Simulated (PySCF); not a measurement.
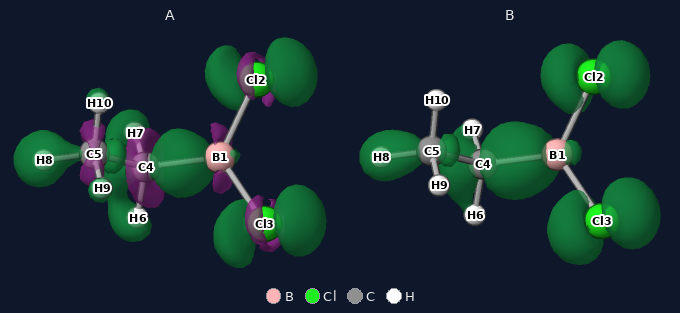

*BCl2Et (C$_{2}$H$_{5}$BCl$_{2}$). The Fukui function f⁻ from two separate SCF calculations and the density of the HOMO, at ±0.03 e/Å³ (green positive, purple negative).*

Method: B3LYP/aug-cc-pVDZ; geometry: GFN2-xTB; program: PySCF. No frequency check shows the geometry to be a minimum. GFN2-xTB bond lengths at metals and heavier atoms can be off by up to 0.1 Å and shapes distorted, which carries into these values.

Input

```python
import numpy as np
from pyscf import gto, scf, dft
from pyscf.scf import atom_ks, atom_hf
from scipy.linalg import block_diag

def solve(mol, dm0=None, hcore=None):
    mf = (dft.UKS if mol.spin else dft.RKS)(mol, xc='b3lyp')
    mf.grids.level = 3
    mf = mf.density_fit(auxbasis='def2-universal-jkfit')
    mf.conv_tol, mf.max_cycle = 1e-8, 80
    if hcore is not None:
        mf.get_hcore = lambda *args: hcore
    mf.kernel(dm0)
    if not mf.converged:
        mf = mf.newton().run(mf.mo_coeff, mf.mo_occ, max_cycle=30)
    assert mf.converged, 'SCF not converged'
    return mf

mol = gto.M(atom='''
B     -0.13332     0.00704    -0.22375
Cl    -0.83858    -1.53250     0.06578
Cl    -1.07937     1.40541     0.08638
C      1.37890     0.13139    -0.70344
C      2.34308     0.10965     0.49881
H      1.54700     1.05888    -1.25349
H      1.65103    -0.69389    -1.36417
H      3.36995     0.19189     0.15327
H      2.13515     0.94010     1.16864
H      2.23680    -0.81780     1.05540
''', basis='aug-cc-pvdz', charge=0, spin=0, verbose=4)
mf = solve(mol)
out = dict(e0=mf.e_tot, dm0=mf.make_rdm1(), c=mf.mo_coeff, occ=mf.mo_occ, eps=mf.mo_energy)
for name, dq, spin in [('cation', 1, 1), ('anion', -1, 1)]:
    ion = mol.copy().set(charge=mol.charge + dq, spin=spin).build()
    mi = solve(ion)
    if spin and dq > 0 and mol.nao < 130:
        c, _, stable, _ = mi.stability(return_status=True)
        if not stable:
            mi = solve(ion, mi.make_rdm1(c, mi.mo_occ))
    print(name, 'vertical energy change / eV', (mi.e_tot - mf.e_tot) * 27.211386)
    out.update({'e_' + name: mi.e_tot, 'dm_' + name: mi.make_rdm1(), 's2_' + name: mi.spin_square()[0], 'eps_' + name: mi.mo_energy, 'occ_' + name: mi.mo_occ})
# spherically averaged free atoms, for the promolecule
atm = atom_ks.get_atm_nrks(mol, xc='b3lyp')
pro = block_diag(*[(atm[a[0]][2] * atm[a[0]][3]) @ atm[a[0]][2].T for a in mol._atom])
np.savez('result.npz', pro=pro, **out)
```

Command:

```sh
OMP_NUM_THREADS=1 python input.py
```

The run took 2.1 min on 1 thread of Arm Neoverse V2 (shared host), peak memory 0.8 GiB.

Partitions, critical points and surface values were worked out afterwards from this run's density.

Which panel is which, and how good is the frozen-orbital picture?

Answer. A is f⁻ (it has negative regions), B the HOMO density. The HOMO lies on Cl3 (26 %), Cl2 (22 %) and C4 (22 %); f⁻ (Hirshfeld-condensed) is largest on Cl3 (0.26) and Cl2 (0.25); the vertical ionisation energy is 10.71 eV (the stability of the cation's solution wasn't checked). Relaxation shifts 18 % of the electron between atoms. The orbital energy is −8.52 eV.
